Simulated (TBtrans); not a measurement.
# 13 atomic layers of InAs(001), As-terminated, between W(100) leads: one junction, two ways to compute it

The conductance of 13 atomic layers of InAs(001), As-terminated, between W(100) leads, counted for one cell of the surface net, at zero bias, for electrons of each energy, on one geometry (PBE, SIESTA), by DZP basis; SZP basis. SZ, SZP and DZP are atomic-orbital bases of growing size. To fit on one net, parts of the stack are strained in the plane by up to 2.7 %. Spin–orbit coupling is left out. Both spins are treated alike.

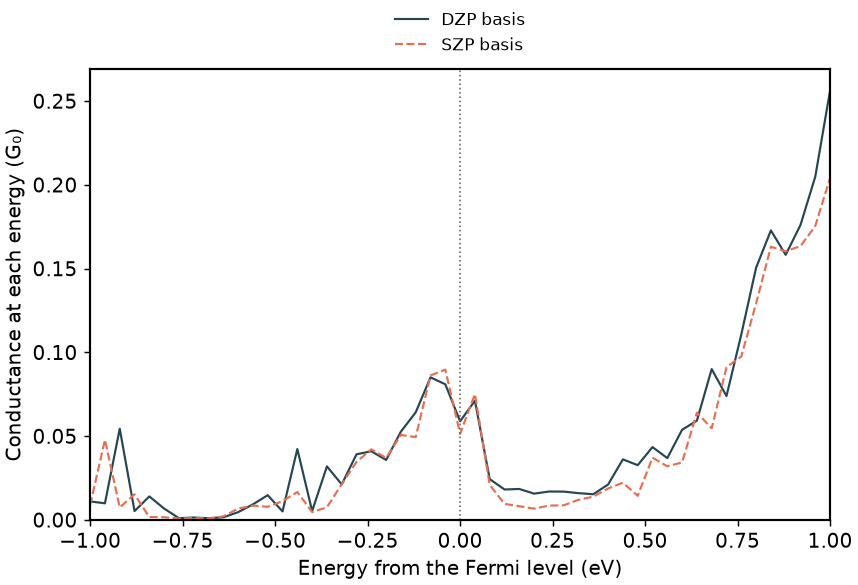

| run | conductance at the Fermi level (G₀ = 2e²/h) |
| --- | --- |
| DZP basis | 0.0589 |
| SZP basis | 0.0514 |

At the Fermi level the conductances lie within 15 % of each other. Over the whole window the curves differ from the first one by 0.02 (root mean square). The largest difference from the first one anywhere in the window is 0.052 G₀. Peaks and dips narrower than the step between energies can be missed or misdrawn. PBE makes the gap of a semiconductor too small, which as a rule lets too much through.

Wall times in the study that this comes from, which may hold more runs than are used here (TBtrans, transmission, PBE, In6As7W26, 39 atoms, k-mesh 6×6×2, transverse mesh 12×12), all on 4 MPI ranks of Arm Neoverse V1, shared host:

| basis | wall time |
| --- | --- |
| DZP | 6.6 min |
| SZP | 2.2 min |

Each time is that of one step. Some steps read the files of earlier runs, which need not all be listed here.
